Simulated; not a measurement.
# Bond angles in amorphous SnO₂

Amorphous SnO₂ at 6.42 g/cm³. The cell comes from a melt at 5000 K, run with the pair potential of Pedone and co-workers (2006) and cooled to 300 K at 50 K/ps. After that cell and atoms were relaxed with r²SCAN, which took the density from 6.28 to 6.42 g/cm³.

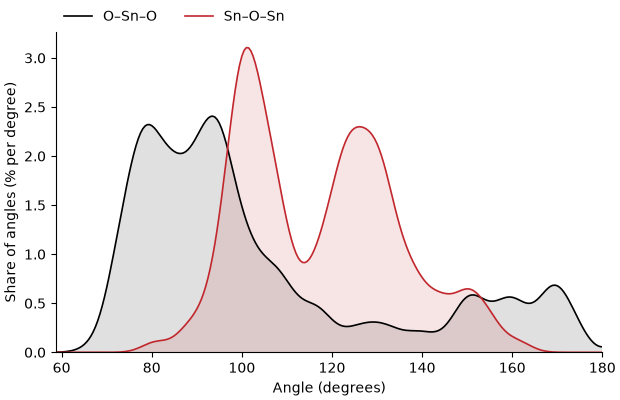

The O–Sn–O angles average 104.5° with a standard deviation of 29.4°; 17 of the 24 Sn atoms have six neighbours and 7 five, counted to 2.7 Å. The Sn–O–Sn angles average 117.5° with a standard deviation of 17.3°. The curves are smoothed by 3°.

Unless a measurement is named, the values are calculated.

Measured cost: 2.9 min on 4 threads of Intel Xeon Platinum 8488C (Sapphire Rapids), shared host (cell relaxation, r2SCAN, SnO2, 72 atoms, k-mesh 1×1×1, cutoff 500 eV).
